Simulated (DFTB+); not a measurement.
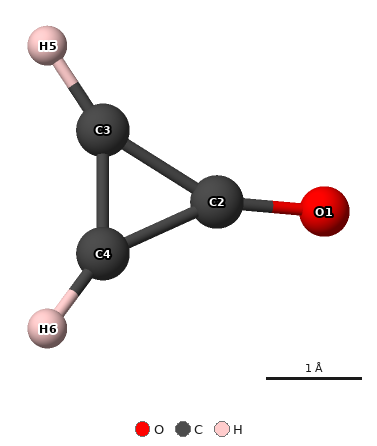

Fig. 1: The input geometry (ball-and-stick view, seen at a tilt; atoms are numbered from 1 in the order of the input). Bond lengths as drawn: C–C 1.35 to 1.43 Å, C–H 1.07 Å and C–O 1.19 Å.

# Run report: C3H2O, single-point calculation

C3H2O (2-cyclopropen-1-one), computed with DFTB2, R-SCC (DFTB+ 25.1).

The geometry comes from this level: GFN2-xTB.

Input file (dftb_in.hsd)
```
# DFTB2 single point
Geometry = GenFormat {
  6 C
  O C H
     1  1     -0.019610     -1.852770      0.848070
     2  2     -0.007630     -0.771420      0.353250
     3  2      0.593690      0.234860     -0.467590
     4  2     -0.585820      0.517640      0.123230
     5  3      1.362040      0.611780     -1.105630
     6  3     -1.342660      1.259910      0.248680
}

Hamiltonian = DFTB {
  SCC = Yes
  SlaterKosterFiles = Type2FileNames {
    Prefix = "slakos/"
    Separator = ""
    Suffix = ".spl"
    LowerCaseTypeName = Yes
  }
  MaxAngularMomentum {
    O = "p"
    C = "p"
    H = "s"
  }
  Filling = Gaussian {
    Temperature [K] = 1000
  }
}

Options {
  WriteResultsTag = Yes
}

InputVersion = 25.1
```

Launched with:
```bash
dftb+ > run.log
```

Output
```
|  DFTB+ development version (commit: a23bfb2)

Reading input file 'dftb_in.hsd'
Parser version: 14

--------------------------------------------------------------------------------
Reading SK-files:
./slakos/oo.spl
./slakos/oc.spl
./slakos/oh.spl
./slakos/cc.spl
./slakos/ch.spl
./slakos/hh.spl
Done.

Processed input in HSD format written to 'dftb_pin.hsd'

Starting initialization...
--------------------------------------------------------------------------------
OpenMP threads:              1
Chosen random seed:          7615346
Current stacksize:           unlimited
Mode:                        Static calculation
Self consistent charges:     Yes
SCC-tolerance:                 0.100000E-04
Max. scc iterations:                    100
Shell resolved Hubbard:      No
Spin polarisation:           No
Nr. of up electrons:            10.000000
Nr. of down electrons:          10.000000
Periodic boundaries:         No
Electronic solver:           Relatively robust
Mixer:                       Broyden mixer
Mixing parameter:                  0.200000
Nr. of chrg. vec. in memory:            100
Max. SCC-cycles:                        100
Electronic temperature:              0.316682E-02 H      0.861734E-01 eV
Initial charges:             Set automatically (system chrg:   0.000E+00)
Included shells:             O:  s, p
                             C:  s, p
                             H:  s
Extra options:
                             Mulliken analysis

--------------------------------------------------------------------------------

***  Geometry step: 0

 iSCC Total electronic   Diff electronic      SCC error
    1   -0.94112761E+01    0.00000000E+00    0.72774080E+00
    2   -0.94350743E+01   -0.94112761E+01    0.44462571E+00
    3   -0.94460621E+01   -0.23798270E-01    0.10355263E+00
    4   -0.94468891E+01   -0.10987808E-01    0.99045297E-01
    5   -0.94476584E+01   -0.82700175E-03    0.19546121E-01
    6   -0.94476791E+01   -0.76929446E-03    0.11246979E-01
    7   -0.94476889E+01   -0.20655398E-04    0.46095840E-03
    8   -0.94476889E+01   -0.98232849E-05    0.19931145E-05

Total Energy:                       -9.0838550823 H         -247.1843 eV
Extrapolated to 0K:                 -9.0838550823 H         -247.1843 eV
Total Mermin free energy:           -9.0838550823 H         -247.1843 eV
Force related energy:               -9.0838550823 H         -247.1843 eV

--------------------------------------------------------------------------------
--------------------------------------------------------------------------------
SCC                                    +       0.00 ( 83.8%)       0.02 ( 94.1%)
--------------------------------------------------------------------------------
Missing                                +       0.00 ( 16.2%)       0.00 (  5.9%)
Total                                  =       0.00 (100.0%)       0.02 (100.0%)
--------------------------------------------------------------------------------
```

File band.out
```
 KPT            1  SPIN            1  KWEIGHT    1.0000000000000000
     1    -24.2583  2.00000
     2    -19.2751  2.00000
     3    -13.9255  2.00000
     4    -12.9562  2.00000
     5    -10.7894  2.00000
     6    -10.3023  2.00000
     7     -9.9663  2.00000
     8     -9.1968  2.00000
     9     -7.3698  2.00000
    10     -5.3961  2.00000
    11     -2.1352  0.00000
    12      0.3085  0.00000
    13      6.4812  0.00000
    14      8.9820  0.00000
    15     10.4107  0.00000
    16     15.9892  0.00000
    17     29.0144  0.00000
    18     40.4644  0.00000
```

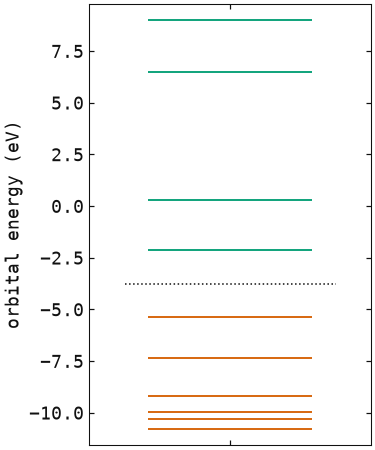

Fig. 2: Orbital energies near the frontier; the dotted line parts filled from empty levels, and levels within 0.02 eV of each other stand side by side. Highest filled −5.40 eV, lowest empty −2.14 eV, 3.26 eV apart.

Results in brief

- outcome: converged
- Mermin free energy: −9.083855 hartree
- basis functions: 18
- HOMO: −5.40 eV
- LUMO: −2.14 eV
- dipole moment: 2.84 D
- hardware: 1 thread of Intel Xeon (Granite Rapids), 32 GiB of memory available, shared host
- peak memory: 0.073 GiB

Notes

Settings chosen away from the usual ones: electronic_temperature.

Run time: the DFTB+ run behind this (6 atoms in its input) took 0.08 s on one thread of Intel Xeon 6975P-C (Granite Rapids). The machine was shared with other jobs, which can slow a run.
